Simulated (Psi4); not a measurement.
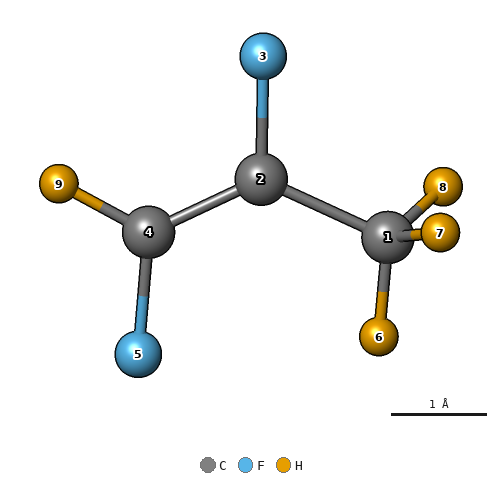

Figure 1. The structure as given in the input (ball-and-stick view, seen at a tilt; atoms are numbered from 1 in the order of the input).

# Run report: C₃H₄F₂, single-point calculation

- system: C₃H₄F₂, SMILES CC(F)=CF
- method: HF/6-31G*, RHF (Psi4 1.11)

The geometry comes from this level: PBE0-D4/def2-TZVP.

## Input file (calc.py)
```python
import psi4

psi4.set_memory(1600000000)
psi4.set_num_threads(1)
psi4.core.set_output_file('output.dat', False)

geom = psi4.geometry("""
0 1
C     -0.083600    -0.905600    -0.707100
C      0.463600     0.193800     0.110900
F      1.803900     0.306600     0.067200
C     -0.190800     1.061800     0.864700
F     -1.525900     1.018200     0.962800
H     -1.168900    -0.934100    -0.623300
H      0.324300    -1.864700    -0.376800
H      0.189000    -0.770100    -1.757300
H      0.276900     1.847900     1.441900
units angstrom
symmetry c1
""")

options = {'puream': True, 'scf_type': 'df', 'df_basis_scf': 'cc-pvtz-jkfit'}
psi4.set_options(options)

energy_value, wavefunction = psi4.energy("hf/6-31G*", return_wfn=True)
print(f'hf/6-31G* energy: {energy_value:.10f} Eh')
```

Run as:
```bash
python calc.py
```

## Output
```
=> Loading Basis Set <=

    Name: 6-31G*
    Role: ORBITAL
    Keyword: BASIS

         ---------------------------------------------------------
                                   SCF
                              RHF Reference
                        1 Threads,   1525 MiB Core
         ---------------------------------------------------------

  ==> Geometry <==

    Molecular point group: c1
    Full point group: C1

    Geometry (in Angstrom), charge = 0, multiplicity = 1:

       Center              X                  Y                   Z               Mass
    ------------   -----------------  -----------------  -----------------  -----------------
         C           -0.175493717089    -1.259762351046    -0.982187560151    12.000000000000
         C            0.371706282911    -0.160362351046    -0.164187560151    12.000000000000
         F            1.712006282911    -0.047562351046    -0.207887560151    18.998403162730
         C           -0.282693717089     0.707637648954     0.589612439849    12.000000000000
         F           -1.617793717089     0.664037648954     0.687712439849    18.998403162730
         H           -1.260793717089    -1.288262351046    -0.898387560151     1.007825032230
         H            0.232406282911    -2.218862351046    -0.651887560151     1.007825032230
         H            0.097106282911    -1.124262351046    -2.032387560151     1.007825032230
         H            0.185006282911     1.493737648954     1.166812439849     1.007825032230

  Running in c1 symmetry.

  Rotational constants: A =      0.30234  B =      0.12722  C =      0.09107 [cm^-1]
  Rotational constants: A =   9063.84334  B =   3814.08041  C =   2730.08829 [MHz]
  Nuclear repulsion =  172.975178843140895

  Charge       = 0
  Multiplicity = 1
  Electrons    = 40
  Nalpha       = 20
  Nbeta        = 20

  ==> Algorithm <==

  SCF Algorithm Type is DF.
  DIIS enabled.
  MOM disabled.
  Fractional occupation disabled.
  Guess Type is SAD.
  Energy threshold   = 1.00e-06
  Density threshold  = 1.00e-06
  Integral threshold = 1.00e-12

  ==> Primary Basis <==

  Basis Set: 6-31G*
    Blend: 6-31G*
    Number of shells: 38
    Number of basis functions: 78
    Number of Cartesian functions: 83
    Spherical Harmonics?: true
    Max angular momentum: 2

   => Loading Basis Set <=

    Name: CC-PVTZ-JKFIT
    Role: JKFIT
    Keyword: DF_BASIS_SCF

  ==> Integral Setup <==

  DFHelper Memory: AOs need 0.026 GiB; user supplied 1.118 GiB.
  SCF_SUBTYPE=INCORE selected. In-core MEM_DF algorithm will be used.
  Using in-core AOs.

  ==> MemDFJK: Density-Fitted J/K Matrices <==

    J tasked:                   Yes
    K tasked:                   Yes
    wK tasked:                   No
    Memory [MiB]:              1144
    Algorithm:                 Core
    Schwarz Cutoff:           1E-12
    Mask sparsity (%):       1.2163
    Fitting Condition:        1E-10

   => Auxiliary Basis Set <=

  Basis Set: CC-PVTZ-JKFIT
    Blend: CC-PVTZ-JKFIT
    Number of shells: 165
    Number of basis functions: 515
    Number of Cartesian functions: 620
    Spherical Harmonics?: true
    Max angular momentum: 4

  Minimum eigenvalue in the overlap matrix is 3.2521214641E-03.
  Reciprocal condition number of the overlap matrix is 6.7940220957E-04.
    Using symmetric orthogonalization.

  ==> Pre-Iterations <==

  SCF Guess: Superposition of Atomic Densities via on-the-fly atomic UHF (no occupation information).

   -------------------------
    Irrep   Nso     Nmo
   -------------------------
     A         78      78
   -------------------------
    Total      78      78
   -------------------------

  ==> Iterations <==

                           Total Energy        Delta E     RMS |[F,P]|

   @DF-RHF iter SAD:  -313.96149036185466   -3.13961e+02   0.00000e+00
   @DF-RHF iter   1:  -314.69701880833065   -7.35528e-01   4.48967e-03 DIIS/ADIIS
   @DF-RHF iter   2:  -314.75623801290101   -5.92192e-02   1.74297e-03 DIIS/ADIIS
   @DF-RHF iter   3:  -314.76369218971632   -7.45418e-03   5.29453e-04 DIIS/ADIIS
   @DF-RHF iter   4:  -314.76468511455550   -9.92925e-04   1.29621e-04 DIIS/ADIIS
   @DF-RHF iter   5:  -314.76475692521035   -7.18107e-05   3.42014e-05 DIIS
   @DF-RHF iter   6:  -314.76476247694188   -5.55173e-06   8.37253e-06 DIIS
   @DF-RHF iter   7:  -314.76476292811020   -4.51168e-07   2.23176e-06 DIIS
   @DF-RHF iter   8:  -314.76476295637661   -2.82664e-08   9.96154e-07 DIIS
  Energy and wave function converged.

  ==> Post-Iterations <==

    Orbital Energies [Eh]
    ---------------------

    Doubly Occupied:

       1A    -26.307496     2A    -26.306702     3A    -11.329075
       4A    -11.316653     5A    -11.238874     6A     -1.626604
       7A     -1.621204     8A     -1.084065     9A     -0.973844
      10A     -0.818392    11A     -0.756108    12A     -0.729804
      13A     -0.703725    14A     -0.678556    15A     -0.662221
      16A     -0.615661    17A     -0.581192    18A     -0.567269
      19A     -0.542665    20A     -0.362846

    Virtual:

      21A      0.189316    22A      0.251155    23A      0.271604
      24A      0.305936    25A      0.318803    26A      0.325091
      27A      0.406338    28A      0.481760    29A      0.587171
      30A      0.712607    31A      0.719812    32A      0.788844
      33A      0.821171    34A      0.828693    35A      0.861211
      36A      0.881780    37A      0.885074    38A      1.005468
      39A      1.088196    40A      1.128077    41A      1.161358
      42A      1.209662    43A      1.232580    44A      1.296113
      45A      1.492302    46A      1.516486    47A      1.520942
      48A      1.546121    49A      1.599330    50A      1.617030
      51A      1.696514    52A      1.723698    53A      1.737011
      54A      1.813572    55A      2.011676    56A      2.041362
      57A      2.073570    58A      2.085871    59A      2.123086
      60A      2.132331    61A      2.234366    62A      2.276259
      63A      2.286124    64A      2.333421    65A      2.392876
      66A      2.492838    67A      2.496695    68A      2.546945
      69A      2.570448    70A      2.629230    71A      2.791416
      72A      2.841607    73A      2.873820    74A      2.930939
      75A      3.245315    76A      3.315168    77A      3.462749
      78A      3.599629

    Final Occupation by Irrep:
              A
    DOCC [    20 ]
    NA   [    20 ]
    NB   [    20 ]

  @DF-RHF Final Energy:  -314.76476295637661

   => Energetics <=

    Nuclear Repulsion Energy =            172.9751788431408954
    One-Electron Energy =                -777.8338090092056518
    Two-Electron Energy =                 290.0938672096881987
    Total Energy =                       -314.7647629563766145

Computation Completed

Properties will be evaluated at   0.000000,   0.000000,   0.000000 [a0]

Properties computed using the SCF density matrix

 Multipole Moments:

 ------------------------------------------------------------------------------------
     Multipole            Electronic (a.u.)      Nuclear  (a.u.)        Total (a.u.)
 ------------------------------------------------------------------------------------

 L = 1.  Multiply by 2.5417464519 to convert [e a0] to [Debye]
 Dipole X            :          0.7607362           -0.7884857           -0.0277496
 Dipole Y            :          3.3349059           -3.5230052           -0.1880992
 Dipole Z            :          2.5709142           -2.7174307           -0.1465166
 Magnitude           :                                                    0.2400384

 ------------------------------------------------------------------------------------

	total time  =          1 seconds =       0.02 minutes
```

## Standard output
```
hf/6-31G* energy: -314.7647629564 Eh
```

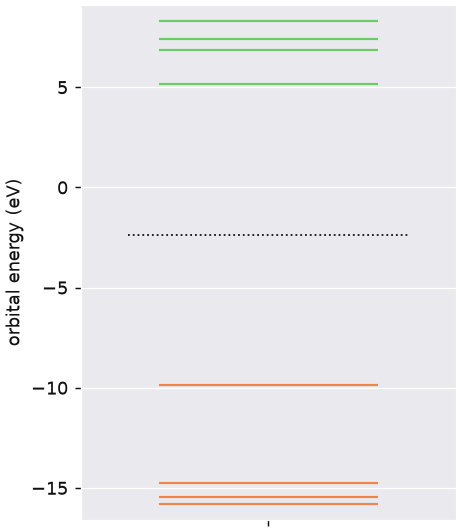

Figure 2. Orbital energies near the frontier; the dotted line parts filled from empty levels, and levels within 0.02 eV of each other stand side by side. Highest filled −9.87 eV, lowest empty 5.15 eV, 15.02 eV apart.

## Results in brief

| quantity | value |
| --- | --- |
| outcome | converged |
| total energy | −314.764763 hartree |
| basis functions | 78 |
| HOMO | −9.87 eV |
| LUMO | 5.15 eV |
| dipole moment | 0.61 D |
| hardware | 1 thread of Intel Xeon @ 2.50GHz (Skylake/Cascade Lake), 16 GiB of memory available, shared host |
| wall time | 2.6 s |
| peak memory | 0.21 GiB |
